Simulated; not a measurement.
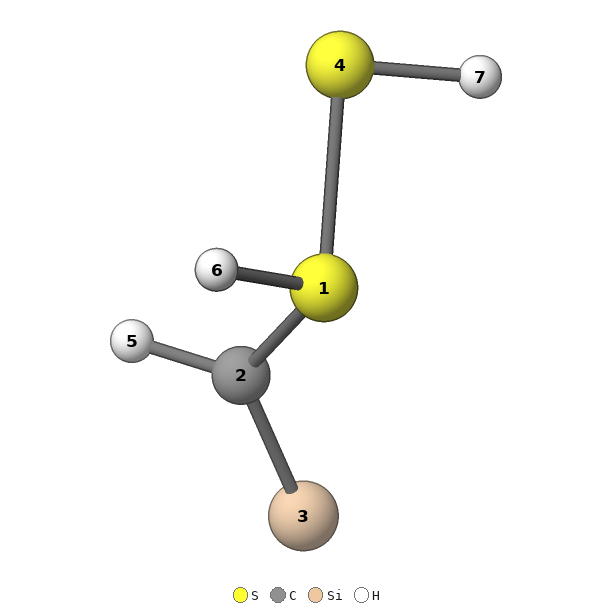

The species has charge +1 and is a spin singlet. Computed geometry: PBE-D4/def2-SVP optimisation. No frequency run is at hand to confirm it as a minimum.

What are the angles C2–S1–S4, C2–S1–H6, S4–S1–H6, S1–C2–Si3, S1–C2–H5, Si3–C2–H5, S1–S4–H7?

```csv
angle,degrees
C2–S1–S4,111.8
C2–S1–H6,102.5
S4–S1–H6,92.8
S1–C2–Si3,129.3
S1–C2–H5,116.2
Si3–C2–H5,114.4
S1–S4–H7,91.6
```

Cost: the calculation behind this (7 atoms in its input) took 28 s of wall time on 2 threads of Arm Neoverse V1. The host was shared, and the program was a development build.
